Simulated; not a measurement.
ZrAl₁₁N₆O₆: geometry relaxation (part 1 of 2)

- system: ZrAl₁₁N₆O₆ (24 atoms in the cell)
- method: DFT PBE, scalar-relativistic, plane waves, PAW, no spin polarisation

The structure was built on a prototype by a generator; it need not be a known phase. It belongs to a series of runs on one base structure; here: elements placed on the rock salt lattice at random, relaxed further on a centred mesh.

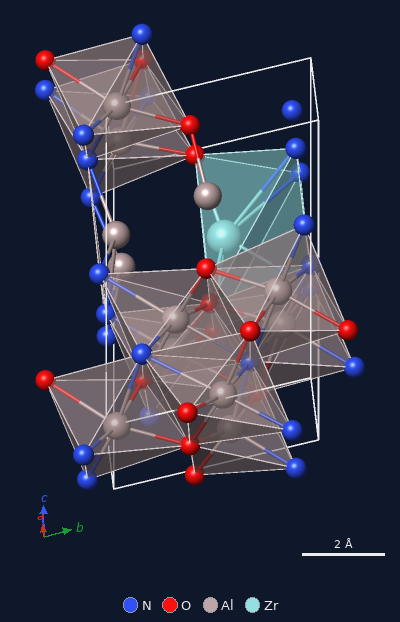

*The starting structure (polyhedral view of the cell of the calculation, set on other vectors, seen at an oblique angle; polyhedra are completed across the faces of the cell). An atom can appear more than once, as a periodic image.*

### Results in brief

| quantity | value |
| --- | --- |
| outcome | converged |
| space group (tolerance 0.01 Å) | P1 (1) |
| electrons treated | 111 |
| free energy | −15827.9184 eV |
| Fermi energy | 11.717 eV |
| gap on the k-point mesh | none (metallic) |
| pressure | 0.02 GPa |
| final volume | 239.66 Å³ |
| largest force (length of the vector) at the end | 0.026 eV/Å |
| final cell | a = 5.900 Å, b = 5.885 Å, c = 8.146 Å, α = 94.13°, β = 86.07°, γ = 121.77° |
| hardware | 4 threads of Intel Xeon (Granite Rapids), 32 GiB of memory available, shared host |
| wall time | 32 s (CPU time 2.1 min) |
| peak memory | 1.1 GiB |

### Notes

The cell holds an odd number of electrons but the run has no spin polarisation, so a band is left half filled.

### Input file
```yaml
crystal:
  lattice:
    - [-4.2602237656, -4.0771261138, -0.1926148309]
    - [0.2040119058, 4.0657290389, 4.2492826109]
    - [-4.826208423, 4.4504959402, -4.8380614181]
  atoms:
    - { symbol: "N", position: [0.1978379635, 0.2955318347, 0.8883654964] }
    - { symbol: "N", position: [0.4964018654, 0.5124615842, 0.4511246375] }
    - { symbol: "N", position: [0.3503232203, 0.6591396935, 0.1672238003] }
    - { symbol: "N", position: [0.8440588573, 0.6623652287, 0.1688446882] }
    - { symbol: "N", position: [0.7114333519, 0.8105363839, 0.8706641054] }
    - { symbol: "N", position: [0.9863340753, 0.0176118666, 0.4792774839] }
    - { symbol: O, position: [0.6983715919, 0.2899908721, 0.9226395782] }
    - { symbol: O, position: [0.9828105859, 0.4914512271, 0.4158991494] }
    - { symbol: O, position: [0.2061525373, 0.8041012817, 0.9209357784] }
    - { symbol: O, position: [0.5149883055, 0.0265016628, 0.4112298814] }
    - { symbol: O, position: [0.3259021269, 0.1567359923, 0.1856549935] }
    - { symbol: O, position: [0.8545556465, 0.1446486472, 0.1616845455] }
    - { symbol: Al, position: [0.5389217778, 0.9504399738, 0.0080952098] }
    - { symbol: Al, position: [0.0224421663, 0.9698259865, 0.9993341118] }
    - { symbol: Al, position: [0.2915442327, 0.2528716327, 0.6506265952] }
    - { symbol: Al, position: [0.6589463878, 0.3551988934, 0.3154311446] }
    - { symbol: Al, position: [0.1778415089, 0.3433127866, 0.3306131302] }
    - { symbol: Al, position: [0.5341572395, 0.487899829, 0.9895039815] }
    - { symbol: Al, position: [0.0409081944, 0.4710301521, 0.0213307482] }
    - { symbol: Al, position: [0.7496068385, 0.7023020568, 0.6387999176] }
    - { symbol: Al, position: [0.2364132718, 0.7488149998, 0.6928462068] }
    - { symbol: Al, position: [0.6625666747, 0.8257109884, 0.3198960356] }
    - { symbol: Al, position: [0.1656900193, 0.8322661062, 0.3161100334] }
    - { symbol: Zr, position: [0.7690663647, 0.2194644476, 0.6571693301] }
  symmetry: { detect: false }
basis:
  ecutwfc: 420
kpoints:
  mp_grid: { grid: [4, 4, 3] }
hamiltonian:
  xc: pbe
scf:
  occupations: { method: gaussian, width: 0.1 }
  lower_state_search: "off"
output:
  forces: true
  stress: true
  eigenvalues: true
relax:
  adjacent_minimum: "off"
  f_tol: 0.04
  max_steps: 25
  cell: { stress_tol: 0.3 }
```

Launched with:
```bash
dft run input.yaml --threads 4 --pin off --max-ram 9216MiB --backend cpu --events-out ev --progress --plain --runs-dir out
```

### What the program printed
```
Engine: dft, x86_64-unknown-linux-gnu
Pseudopotentials: kind: paw
Pseudopotential: N, paw, valence charge 5, recommended cutoff 420 eV (normal), N.paw
Pseudopotential: O, paw, valence charge 6, recommended cutoff 420 eV (normal), O.paw
Pseudopotential: Al, paw, valence charge 3, recommended cutoff 420 eV (normal), Al.paw
Pseudopotential: Zr, paw, valence charge 12, recommended cutoff 420 eV (normal), Zr.paw
Functional definition: PBE
  parameter kappa = 0.804
  parameter beta = 0.06672455060314922
  exchange = pbe_x(kappa = kappa, mu = beta*pi^2/3)
  correlation = pbe_c(beta = beta)
Crystal: 24 atoms, lattice volume = 240.001 Å³
Basis set: ecut = 420 eV, 4719 PW (Γ), exchange–correlation on 80×80×120 points (8 copies of the dense FFT grid, shifted against one another)
Bands: 80, of which v1, the nominal top of the filled ones, is band 56 counted from 1 (55 counted from 0)
Symmetry: 1 space group operations
k-points: 26 of 48 (time reversal used)
Non-local potential: N, projectors of the file, l = 0: 2, l = 1: 2, l = 2: 1
Non-local potential: O, projectors of the file, l = 0: 2, l = 1: 2, l = 2: 1
Non-local potential: Al, projectors of the file, l = 0: 2, l = 1: 2, l = 2: 1
Non-local potential: Zr, projectors of the file, l = 0: 3, l = 1: 2, l = 2: 2, l = 3: 2
PAW form: soft (Blöchl's): semilocal exchange-correlation on the pseudo side does not see the compensation charge
PAW one-centre angular grid: N, 110 points (default); XC on 64 Gauss nodes
PAW one-centre angular grid: O, 110 points (default); XC on 64 Gauss nodes
PAW one-centre angular grid: Al, 110 points (default); XC on 64 Gauss nodes
PAW one-centre angular grid: Zr, 590 points (default); XC on 64 Gauss nodes
Initial density: superposition of atomic densities (neutral atoms: chi_scale 0, normalization atom), corrected by the library's trained network
Initial wavefunctions: pseudopotential atomic-orbital guess
Functional: x = pbe(κ = 0.804, μ = 0.2195149727645171), c = pbe(β = 0.06672455060314922)
SCF iter   1: F=—  HF=-15827.995789 eV  |F-HF|=—  |Δ(HF+E_count)|=         —  Δρ=7.86e-3  dr2=3.13e-1  ethr=1.77e-3  ⟨swp⟩=7.0  Hψ=9849  notcnv=0  defer=222
preconditioner: auto → Kerker (q_TF=auto, 2.399 Å⁻¹)  [metal: Δε(μ)=0.018 eV  Ē_g=13.302 eV  σ=0.100 eV  W_gap=0.10  n_scr=54 (ndim 8)  ℏωp=24.3 eV  f_vac=0.000  D(μ)=5.04/eV (n_scr^D=24)]
SCF iter   2: F=—  HF=-15827.952720 eV  |F-HF|=—  |Δ(HF+E_count)|=   4.31e-2  Δρ=4.18e-3  dr2=1.43e-1  ethr=2.82e-4  ⟨swp⟩=1.0  Hψ=2392  notcnv=0  defer=244
SCF iter   3: F=—  HF=-15827.924815 eV  |F-HF|=—  |Δ(HF+E_count)|=   2.79e-2  Δρ=1.90e-3  dr2=4.49e-2  ethr=1.29e-4  ⟨swp⟩=2.7  Hψ=2685  notcnv=0  defer=244
SCF iter   4: F=—  HF=-15827.915272 eV  |F-HF|=—  |Δ(HF+E_count)|=   9.54e-3  Δρ=8.95e-4  dr2=8.32e-3  ethr=4.04e-5  ⟨swp⟩=2.5  Hψ=2366  notcnv=0  defer=244
SCF iter   5: F=—  HF=-15827.913377 eV  |F-HF|=—  |Δ(HF+E_count)|=   1.89e-3  Δρ=4.94e-4  dr2=1.16e-3  ethr=7.49e-6  ⟨swp⟩=2.1  Hψ=2425  notcnv=0  defer=270
SCF iter   6: F=—  HF=-15827.913135 eV  |F-HF|=—  |Δ(HF+E_count)|=   2.42e-4  Δρ=2.45e-4  dr2=3.42e-4  ethr=1.05e-6  ⟨swp⟩=2.6  Hψ=3416  notcnv=0  defer=449
SCF iter   7: F=—  HF=-15827.913042 eV  |F-HF|=—  |Δ(HF+E_count)|=   9.35e-5  Δρ=1.06e-4  dr2=4.36e-5  ethr=3.08e-7  ⟨swp⟩=2.2  Hψ=2471  notcnv=0  defer=458
SCF iter   8: F=—  HF=-15827.913119 eV  |F-HF|=—  |Δ(HF+E_count)|=   7.68e-5  Δρ=5.55e-5  dr2=8.81e-6  ethr=3.93e-8  ⟨swp⟩=2.1  Hψ=3047  notcnv=0  defer=493
SCF iter   9: F=—  HF=-15827.913116 eV  |F-HF|=—  |Δ(HF+E_count)|=   2.05e-6  Δρ=1.82e-5  dr2=9.96e-7  ethr=7.93e-9  ⟨swp⟩=2.0  Hψ=2915  notcnv=0  defer=493
SCF iter  10: F=—  HF=-15827.913116 eV  |F-HF|=—  |Δ(HF+E_count)|=   2.11e-7  Δρ=7.82e-6  dr2=2.45e-7  ethr=8.97e-10  ⟨swp⟩=2.0  Hψ=2912  notcnv=0  defer=493
SCF iter  11: F=-15827.913116 eV  HF=-15827.913116 eV  |F-HF|=2.94e-8  |Δ(HF+E_count)|=   4.72e-8  Δρ=2.69e-6  dr2=3.94e-8  ethr=9.01e-11  ⟨swp⟩=14.8  Hψ=11386  notcnv=0
SCF 1 converged in 11 iterations: F = -15827.913116 eV  dr2 = 3.94e-8
  greatest PAW one-centre occupation: 0.996 electrons in one spin orbital (limit 2), on the Zr atom at site 23 (counted from 0), in its partial waves of l = 0
relax step   1: F+E_penalty+E_count = -15827.91311616 eV  Δ(F+E_penalty+E_count) = +0.000e0 eV  max|allowed force component| = 1.172e-1 eV/Å  Δτ_max = 0.0000 Å  P = -0.133 GPa  Ω = 240.001 Å³  (11 SCF iters, dr2 threshold 1.00e-7 eV, accepted)
Crystal: 24 atoms, lattice volume = 239.772 Å³
Initial density: handed on by an earlier stage of this run
Initial wavefunctions: those handed on with the density
iter 1 solved again at ethr=5.72e-6 eV; its pass at ethr=3.10e-3 eV (dr2=6.35e-3 eV) is discarded
SCF iter   1: F=—  HF=-15827.918656 eV  |F-HF|=—  |Δ(HF+E_count)|=         —  Δρ=1.28e-3  dr2=6.29e-3  ethr=5.72e-6  ⟨swp⟩=2.0  Hψ=6837  notcnv=0
preconditioner: auto → Kerker (q_TF=auto, 2.400 Å⁻¹)  [metal: Δε(μ)=0.038 eV  Ē_g=13.356 eV  σ=0.100 eV  W_gap=0.21  n_scr=54 (ndim 8)  ℏωp=24.3 eV  f_vac=0.000  D(μ)=5.33/eV (n_scr^D=28)]
SCF iter   2: F=—  HF=-15827.917669 eV  |F-HF|=—  |Δ(HF+E_count)|=   9.86e-4  Δρ=6.98e-4  dr2=2.14e-3  ethr=5.67e-6  ⟨swp⟩=1.0  Hψ=2080  notcnv=0
SCF iter   3: F=—  HF=-15827.917162 eV  |F-HF|=—  |Δ(HF+E_count)|=   5.07e-4  Δρ=1.93e-4  dr2=1.84e-4  ethr=1.93e-6  ⟨swp⟩=2.0  Hψ=2185  notcnv=0
SCF iter   4: F=—  HF=-15827.917203 eV  |F-HF|=—  |Δ(HF+E_count)|=   4.08e-5  Δρ=7.10e-5  dr2=1.94e-5  ethr=1.65e-7  ⟨swp⟩=2.0  Hψ=2596  notcnv=0
SCF iter   5: F=—  HF=-15827.917200 eV  |F-HF|=—  |Δ(HF+E_count)|=   2.92e-6  Δρ=2.77e-5  dr2=5.17e-6  ethr=1.74e-8  ⟨swp⟩=2.1  Hψ=3071  notcnv=0
SCF iter   6: F=—  HF=-15827.917199 eV  |F-HF|=—  |Δ(HF+E_count)|=   9.06e-7  Δρ=1.08e-5  dr2=8.98e-7  ethr=4.66e-9  ⟨swp⟩=2.4  Hψ=2744  notcnv=0
SCF iter   7: F=-15827.917198 eV  HF=-15827.917199 eV  |F-HF|=2.66e-7  |Δ(HF+E_count)|=   1.75e-7  Δρ=6.60e-6  dr2=2.93e-7  ethr=7.74e-10  ⟨swp⟩=10.3  Hψ=8762  notcnv=0
SCF 2 converged in 7 iterations: F = -15827.917198 eV  dr2 = 2.93e-7
relax step   2: F+E_penalty+E_count = -15827.91719829 eV  Δ(F+E_penalty+E_count) = -4.082e-3 eV  max|allowed force component| = 8.790e-2 eV/Å  Δτ_max = 0.0269 Å  P = -0.036 GPa  Ω = 239.772 Å³  energy of the carried Pulay correction = +8.005e-4 eV  (7 SCF iters, dr2 threshold 8.59e-7 eV, accepted)
Crystal: 24 atoms, lattice volume = 239.675 Å³
Basis set: ecut = 420 eV, 4717 PW (Γ), exchange–correlation on 80×80×120 points (8 copies of the dense FFT grid, shifted against one another)
iter 1 solved again at ethr=1.35e-6 eV; its pass at ethr=3.10e-3 eV (dr2=1.50e-3 eV) is discarded
SCF iter   1: F=—  HF=-15827.919299 eV  |F-HF|=—  |Δ(HF+E_count)|=         —  Δρ=5.58e-4  dr2=1.47e-3  ethr=1.35e-6  ⟨swp⟩=2.0  Hψ=6414  notcnv=0
preconditioner: auto → Kerker (q_TF=auto, 2.400 Å⁻¹)  [metal: Δε(μ)=0.020 eV  Ē_g=13.359 eV  σ=0.100 eV  W_gap=0.11  n_scr=54 (ndim 8)  ℏωp=24.3 eV  f_vac=0.000  D(μ)=5.32/eV (n_scr^D=28)]
SCF iter   2: F=—  HF=-15827.919047 eV  |F-HF|=—  |Δ(HF+E_count)|=   2.53e-4  Δρ=3.12e-4  dr2=5.20e-4  ethr=1.33e-6  ⟨swp⟩=1.0  Hψ=2080  notcnv=0
SCF iter   3: F=—  HF=-15827.918914 eV  |F-HF|=—  |Δ(HF+E_count)|=   1.32e-4  Δρ=9.02e-5  dr2=3.46e-5  ethr=4.68e-7  ⟨swp⟩=2.0  Hψ=2187  notcnv=0
SCF iter   4: F=—  HF=-15827.918974 eV  |F-HF|=—  |Δ(HF+E_count)|=   5.96e-5  Δρ=3.26e-5  dr2=6.61e-6  ethr=3.12e-8  ⟨swp⟩=2.0  Hψ=2847  notcnv=0
SCF iter   5: F=—  HF=-15827.918973 eV  |F-HF|=—  |Δ(HF+E_count)|=   1.04e-6  Δρ=1.47e-5  dr2=2.02e-6  ethr=5.96e-9  ⟨swp⟩=2.7  Hψ=3182  notcnv=0
SCF iter   6: F=-15827.918972 eV  HF=-15827.918973 eV  |F-HF|=3.94e-7  |Δ(HF+E_count)|=   3.65e-7  Δρ=7.27e-6  dr2=4.64e-7  ethr=4.35e-10  ⟨swp⟩=8.5  Hψ=9937  notcnv=0
SCF 3 converged in 6 iterations: F = -15827.918972 eV  dr2 = 4.64e-7
relax step   3: F+E_penalty+E_count = -15827.91897220 eV  Δ(F+E_penalty+E_count) = -1.774e-3 eV  max|allowed force component| = 4.272e-2 eV/Å  Δτ_max = 0.0077 Å  P = +0.035 GPa  Ω = 239.675 Å³  energy of the carried Pulay correction = +1.139e-3 eV  (6 SCF iters, dr2 threshold 4.83e-7 eV, accepted)
Crystal: 24 atoms, lattice volume = 239.663 Å³
Basis set: ecut = 420 eV, 4713 PW (Γ), exchange–correlation on 80×80×120 points (8 copies of the dense FFT grid, shifted against one another)
iter 1 solved again at ethr=4.32e-7 eV; its pass at ethr=3.10e-3 eV (dr2=4.80e-4 eV) is discarded
SCF iter   1: F=—  HF=-15827.919709 eV  |F-HF|=—  |Δ(HF+E_count)|=         —  Δρ=4.07e-4  dr2=4.83e-4  ethr=4.32e-7  ⟨swp⟩=2.0  Hψ=6469  notcnv=0
preconditioner: auto → Kerker (q_TF=auto, 2.400 Å⁻¹)  [metal: Δε(μ)=0.012 eV  Ē_g=13.358 eV  σ=0.100 eV  W_gap=0.07  n_scr=54 (ndim 8)  ℏωp=24.3 eV  f_vac=0.000  D(μ)=5.34/eV (n_scr^D=28)]
SCF iter   2: F=—  HF=-15827.919624 eV  |F-HF|=—  |Δ(HF+E_count)|=   8.49e-5  Δρ=2.28e-4  dr2=1.68e-4  ethr=4.32e-7  ⟨swp⟩=1.0  Hψ=2080  notcnv=0
SCF iter   3: F=—  HF=-15827.919578 eV  |F-HF|=—  |Δ(HF+E_count)|=   4.56e-5  Δρ=7.39e-5  dr2=1.85e-5  ethr=1.52e-7  ⟨swp⟩=3.0  Hψ=3510  notcnv=0
SCF iter   4: F=—  HF=-15827.919630 eV  |F-HF|=—  |Δ(HF+E_count)|=   5.24e-5  Δρ=2.29e-5  dr2=1.50e-6  ethr=1.67e-8  ⟨swp⟩=2.2  Hψ=3019  notcnv=0
SCF iter   5: F=—  HF=-15827.919630 eV  |F-HF|=—  |Δ(HF+E_count)|=   2.68e-7  Δρ=8.35e-6  dr2=3.42e-7  ethr=1.35e-9  ⟨swp⟩=2.5  Hψ=3350  notcnv=0
SCF iter   6: F=-15827.919630 eV  HF=-15827.919630 eV  |F-HF|=3.94e-8  |Δ(HF+E_count)|=   5.86e-8  Δρ=3.62e-6  dr2=5.65e-8  ethr=1.03e-10  ⟨swp⟩=10.3  Hψ=9120  notcnv=0
SCF 4 converged in 6 iterations: F = -15827.919630 eV  dr2 = 5.65e-8
relax step   4: F+E_penalty+E_count = -15827.91963010 eV  Δ(F+E_penalty+E_count) = -6.579e-4 eV  max|allowed force component| = 2.529e-2 eV/Å  Δτ_max = 0.0050 Å  P = +0.025 GPa  Ω = 239.663 Å³  energy of the carried Pulay correction = +1.181e-3 eV  (6 SCF iters, dr2 threshold 1.14e-7 eV, accepted)
Initial wavefunctions: pseudopotential atomic-orbital guess (no wavefunctions were taken with the density)
iter 1 solved again at ethr=2.14e-7 eV; its pass at ethr=3.10e-3 eV (dr2=2.38e-4 eV) is discarded
SCF iter   1: F=—  HF=-15827.918323 eV  |F-HF|=—  |Δ(HF+E_count)|=         —  Δρ=1.45e-5  dr2=1.30e-7  ethr=2.14e-7  ⟨swp⟩=4.0  Hψ=15749  notcnv=0
eigensolver tolerance schedule: the retry pair's looser diagonalisation over-reported the residual by 1825.99 of it (diagonalisation noise at 0.14 of the residual, at the tolerance the schedule requests for it); recorded, not acted on — ethr = c·dr2/N_el stays at c = 1.0e-1
preconditioner: auto → Kerker (q_TF=auto, 2.400 Å⁻¹)  [metal: Δε(μ)=0.016 eV  Ē_g=13.358 eV  σ=0.100 eV  W_gap=0.09  n_scr=54 (ndim 8)  ℏωp=24.3 eV  f_vac=0.000  D(μ)=5.33/eV (n_scr^D=28)]
SCF iter   2: F=—  HF=-15827.918384 eV  |F-HF|=—  |Δ(HF+E_count)|=   6.15e-5  Δρ=7.35e-6  dr2=5.14e-8  ethr=1.17e-10  ⟨swp⟩=2.5  Hψ=3808  notcnv=0
SCF iter   3: F=—  HF=-15827.918384 eV  |F-HF|=—  |Δ(HF+E_count)|=   5.94e-8  Δρ=2.77e-6  dr2=2.19e-8  ethr=4.63e-11  ⟨swp⟩=2.1  Hψ=3389  notcnv=0
SCF iter   4: F=-15827.918384 eV  HF=-15827.918384 eV  |F-HF|=5.17e-9  |Δ(HF+E_count)|=   4.26e-9  Δρ=8.48e-7  dr2=6.20e-9  ethr=7.78e-12  ⟨swp⟩=7.2  Hψ=9210  notcnv=0
SCF 5 converged in 4 iterations: F = -15827.918384 eV  dr2 = 6.20e-9
relax step   5: F+E_penalty+E_count = -15827.91838447 eV  Δ(F+E_penalty+E_count) = +1.246e-3 eV  max|allowed force component| = 2.536e-2 eV/Å  Δτ_max = 0.0000 Å  P = +0.016 GPa  Ω = 239.663 Å³  stress off target by 8.39e-2 GPa  SCF on the basis re-selected at this cell (its energy is not comparable with the rows above)  (4 SCF iters)
```

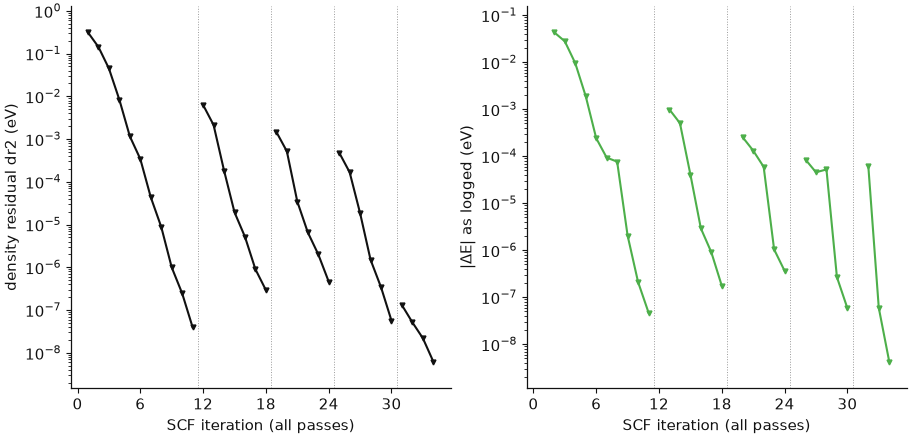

*Convergence of the self-consistent field: density residual dr2 and size of the energy change against the SCF iteration. The dotted lines part the SCF passes of the relaxation: geometry steps, rejected trials and re-solves on a re-selected basis.*

The 5 passes take 4 to 11 iterations each, 34 in all.

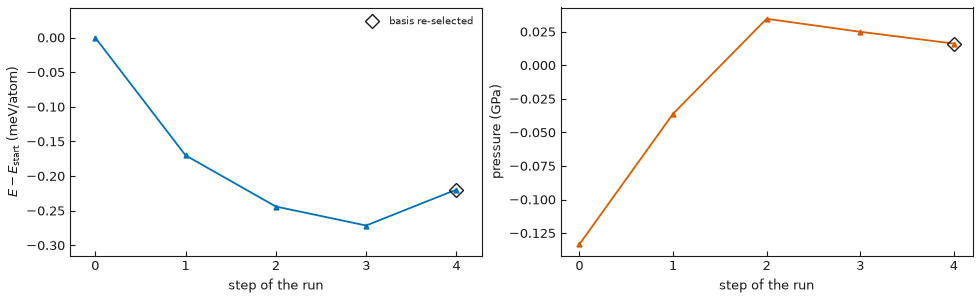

*Progress of the relaxation, step by step (the first geometry is step 0 here and step 1 in the log).*

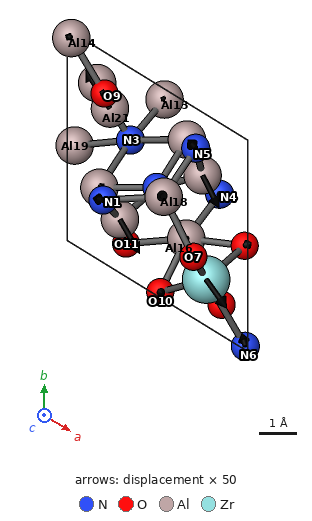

*The starting structure with the displacements as black arrows, magnified 50 times (ball-and-stick view of the cell of the calculation, along the c axis).*

The largest move relative to the cell is that of Al21, 0.026 Å. Largest moves by element: Al 0.026 Å, Zr 0.021 Å, N 0.009 Å, O 0.006 Å. Cell: a stays at 5.900 Å, b stays at 5.885 Å, c 8.155 → 8.146 Å (−0.1 %). Volume −0.1 %. Among the contacts that change: N1–Zr24 3.083 → 3.055 Å, N5–Zr24 2.932 → 2.909 Å, N6–Zr24 2.501 → 2.483 Å, N6–Al20 2.110 → 2.121 Å. The space group stays P1 (No. 1). The energy falls by 0.3 meV per atom in 3 geometry steps. Largest force component: 0.12 eV/Å at the start, 0.025 eV/Å at the end. The pressure goes from −0.13 to 0.02 GPa. A last SCF at the same geometry on a re-selected plane-wave basis shifts the energy by +0.1 meV per atom. (Atoms are counted from 1 in the order of the input.)

```
basis re-selected at this cell: Δ(F+E_penalty+E_count) = +1.246e-3 eV, ΔP = -0.009 GPa vs the last step (what re-selecting the basis moved, of the pressure what is left beyond the Pulay correction that the steps carried, after the strain that the cell walked since its last selection, with what the two solves' SCF thresholds leave and, on support functions, any second-order correction that the steps lacked; it is no measure of the basis error at this ecutwfc). This SCF's stress stands 8.39e-2 GPa from its target on what of the cell is left free (relax.cell.stress_tol is 3.00e-1 GPa) and its largest allowed force component is 2.54e-2 eV/Å (relax.f_tol is 4.00e-2 eV/Å): within both
SCF converged after 4 iterations
Free energy (F): -15827.918384 eV
Harris-Foulkes:  -15827.918384 eV  (|F-HF|=5.17e-9)
Internal energy: -15827.891724 eV  (E = F + TS)
E sigma→0 (E₀):  -15827.905054 eV
Entropy (-TS):   -0.026660 eV (-1.111 meV/atom)
Fermi energy:    11.717043 eV
--- Per-component energies (eV) ---
  E_band       = 118.767780
  E_kinetic    = 2483.640132
  E_local      = -4299.805846  (includes V_loc(G=0)·N_el)
  E_nonlocal   = 743.084741
  E_hartree    = 1603.127968
  E_xc         = -1424.274894
  E_vxc        = -1563.164095  (∫ρ·V_xc dr)
  E_paw        = -9808.585961  (= ΣΔE_a)
  E_vpaw       = -451.259973  (= ΣTr[D̂ρ^β])
  E_aug_tail   = 0.015587  (compensation charges beyond the density's cutoff)
  E_ewald      = -5125.093452
  E_smearing   = -0.026660  (= −TS)
  E_closure    = 0.000000  (closes the sum)
  Σ components = -15827.918384   (vs F -15827.918384, Δ=0.00e0)
```
